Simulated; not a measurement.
**AlGaAs2 (interface cell): density, localisation and related maps**

```yaml
crystal:
  lattice:
    - [3.99727, 0.00000, 0.00000]
    - [0.00000, 3.99727, 0.00000]
    - [0.00000, 0.00000, 33.91800]
  atoms:
    - { symbol: Ga, position: [0.00000, 0.00000, 0.00070] }
    - { symbol: As, position: [0.50000, 0.00000, 0.04222] }
    - { symbol: Ga, position: [0.50000, 0.50000, 0.08373] }
    - { symbol: As, position: [0.00000, 0.50000, 0.12526] }
    - { symbol: Ga, position: [0.00000, 0.00000, 0.16679] }
    - { symbol: As, position: [0.50000, 0.00000, 0.20833] }
    - { symbol: Ga, position: [0.50000, 0.50000, 0.24987] }
    - { symbol: As, position: [0.00000, 0.50000, 0.29141] }
    - { symbol: Ga, position: [0.00000, 0.00000, 0.33294] }
    - { symbol: As, position: [0.50000, 0.00000, 0.37444] }
    - { symbol: Ga, position: [0.50000, 0.50000, 0.41597] }
    - { symbol: As, position: [0.00000, 0.50000, 0.45764] }
    - { symbol: Al, position: [0.00000, 0.00000, 0.49930] }
    - { symbol: As, position: [0.50000, 0.00000, 0.54111] }
    - { symbol: Al, position: [0.50000, 0.50000, 0.58292] }
    - { symbol: As, position: [0.00000, 0.50000, 0.62473] }
    - { symbol: Al, position: [0.00000, 0.00000, 0.66653] }
    - { symbol: As, position: [0.50000, 0.00000, 0.70833] }
    - { symbol: Al, position: [0.50000, 0.50000, 0.75013] }
    - { symbol: As, position: [0.00000, 0.50000, 0.79193] }
    - { symbol: Al, position: [0.00000, 0.00000, 0.83374] }
    - { symbol: As, position: [0.50000, 0.00000, 0.87556] }
    - { symbol: Al, position: [0.50000, 0.50000, 0.91736] }
    - { symbol: As, position: [0.00000, 0.50000, 0.95902] }
```

All numbers below come from DFT PBEsol, scalar-relativistic, plane waves, PAW.

Core electrons are frozen (PAW), and the valence fields are smoothed inside the atomic spheres.

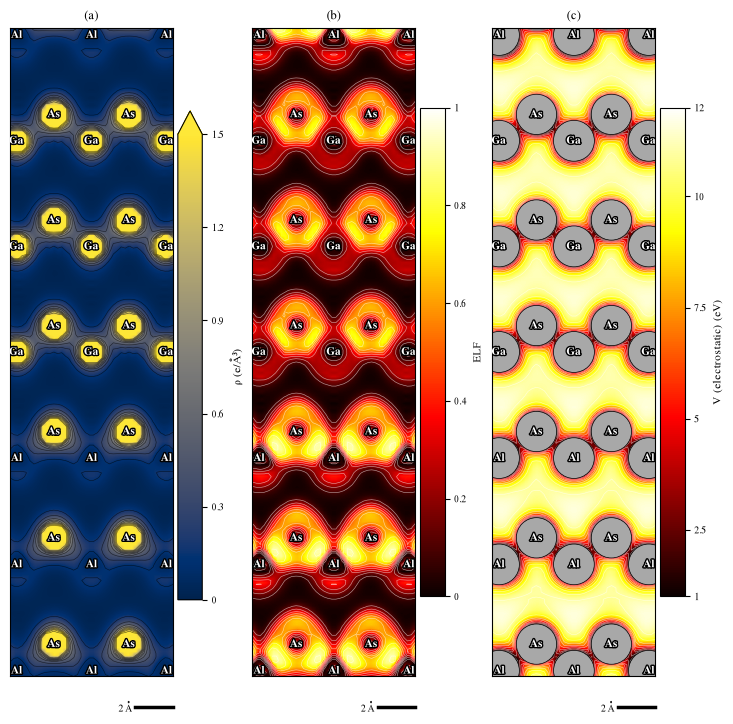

Figure 1. (a) valence charge density (pseudo); (b) ELF; (c) electrostatic potential energy of an electron on the (010) plane of the calculation cell. Grey discs cover the atomic cores in the potential map.

> Read the bonding off the picture.

- The section cuts through Ga, As and Al sites.
- Ga–As (2.44 Å): ρ is about 0.5 e/Å³ halfway; the ELF peaks at about 0.80 between the atoms: localised, covalent bonding.
- Al–As (2.45 Å): the density is about 0.48 e/Å³ at the midpoint; the ELF peaks at about 0.90 between the atoms (localised, covalent bonding).
- Between the atoms the lowest density in this plane is 0.01 e/Å³.
- The features right at Ga lie inside the PAW spheres, where the map follows smoothed inner orbitals and isn't to be read closely.
- Outside the cores the potential energy rises away from the atoms and is highest about 2.4 Å from the nearest atoms; its zero is arbitrary.

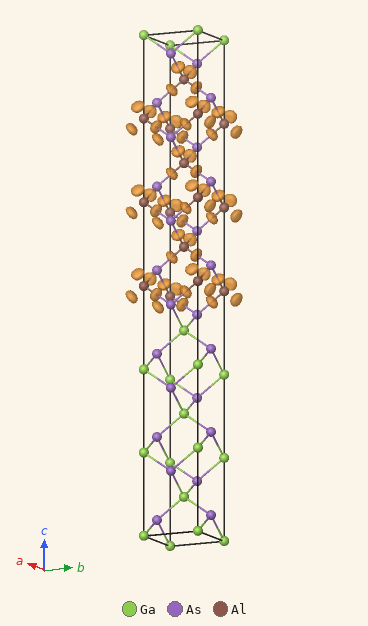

Figure 2. Isosurface of the ELF at 0.85 (orange), seen at an oblique angle. Only the valence region is drawn (cores and ρ < 0.01 e/Å³ removed). Sticks mark near contacts.

> Identify the bonds, lone pairs and shells in this picture.

At this value the surface marks out 24 regions between bonded Al–As atoms (shared pairs), counted in one cell of 24 atoms. Any copies at cell faces, edges or corners count once.

> Does the calculation make it a metal, or give it a gap?

It is gapped, with a Kohn–Sham gap of 0.98 eV on the k-point mesh (the band edges may lie off the mesh, which would make the gap smaller).

Time and hardware: the PBEsol relaxation behind this (24 atoms in its input) took 39 s (wall time) on 4 threads of Intel Xeon 6975P-C (Granite Rapids), with a peak memory of 2.2 GiB. Command: `dft run input.yaml --threads 4 --pin off --max-ram 11264MiB --backend cpu --events-out ev --progress --plain --runs-dir out`. The host was shared with other jobs. The program was a development build.
